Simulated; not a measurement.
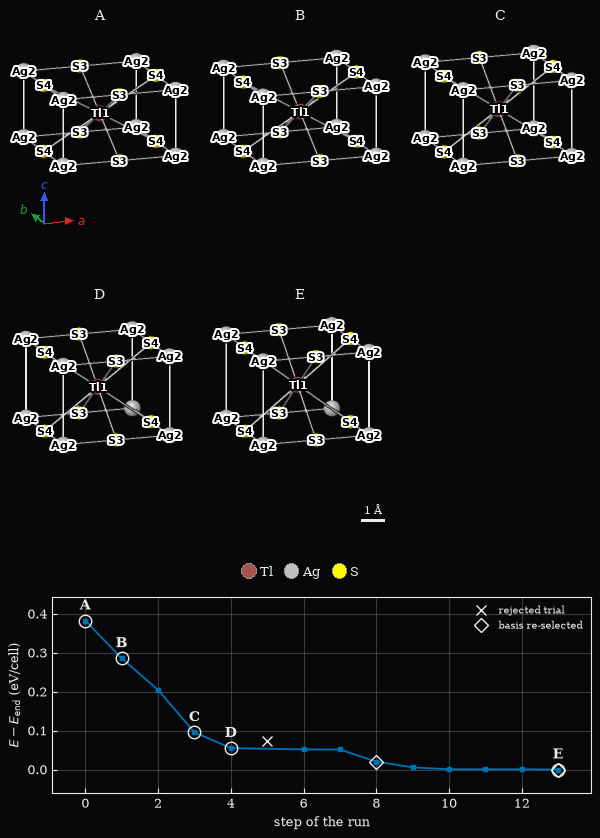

Frames of a relaxation of solid TlAgS₂ (a generated structure, set up in P4/mmm), marked on the history of the run. Style: ball-and-stick. Shown: the cell of the calculation, slightly off an axis.

Computed with an electronic-structure code, DFT PBE, scalar-relativistic, plane waves, PAW. (plane-wave cutoff 420 eV; k-point mesh 10 × 10 × 16; occupations gaussian; smearing width 0.1 eV; no spin polarisation; cell and atoms relaxed; force threshold 0.01 eV/Å; at most 80 steps)

> Describe the path.

No atom moves by more than 0.005 Å relative to the cell. Cell: a = b 5.247 → 4.931 Å (−6.0 %), c 3.003 → 3.793 Å (+26.3 %). Volume +11.5 %. Near-neighbour distances that change, for instance: Tl1–Tl1 3.003 → 3.793 Å, Ag2–S3 2.623 → 2.465 Å, Tl1–S3 3.023 → 3.111 Å. Among the angles between lasting bonds that change: Tl1–S3–Tl1 59.6° → 75.1°, Tl1–S3–Tl1 120.4° → 104.9°. The space group stays P4/mmm (No. 123). Over 10 accepted moves (13 points after the start) the energy falls by 0.383 eV per cell of the calculation. All forces vanish by symmetry, so only the cell relaxes. Pressure: 2.85 GPa at the start and 0.00 GPa at the end. The line search rejected the trial step at point 5 of the run, counted from 0. At 2 points the geometry stayed and the basis and grid were re-selected for the new cell (energy shift of 31.2 meV per cell of the calculation at most each time). The run took 5 min on 1 thread of AMD EPYC 7R43 64-Core Processor (Zen 3) (shared host), peak memory 0.69 GiB. Energy changes below include the shifts from bases selected anew. From step 0 to 1: volume +5.9 %, energy −96.8 meV per cell of the calculation. From step 1 to 3: volume +1.0 %, energy −0.190 eV per cell of the calculation. From step 3 to 4: energy −40.6 meV per cell of the calculation. From step 4 to 13: volume +4.3 %, energy −55.1 meV per cell of the calculation.

| step | E − E(0), meV/atom | pressure, GPa | volume, Å³/atom | note |
| --- | --- | --- | --- | --- |
| 0 | 0.00 | 2.85 | 20.671 |  |
| 1 | -24.21 | -0.48 | 21.888 |  |
| 2 | -44.52 | -1.41 | 22.379 |  |
| 3 | -71.73 | -0.15 | 22.098 |  |
| 4 | -81.88 | 0.52 | 22.099 |  |
| 5 | -77.55 | -1.71 | 23.071 | rejected |
| 6 | -82.78 | -0.01 | 22.358 |  |
| 7 | -82.80 | -0.01 | 22.349 |  |
| 8 | -90.59 | 0.60 | 22.349 | same geometry, new basis |
| 9 | -94.29 | 0.45 | 22.632 |  |
| 10 | -95.51 | 0.04 | 23.081 |  |
| 11 | -95.54 | -0.04 | 23.071 |  |
| 12 | -95.54 | 0.00 | 23.058 |  |
| 13 | -95.65 | 0.00 | 23.058 | same geometry, new basis |
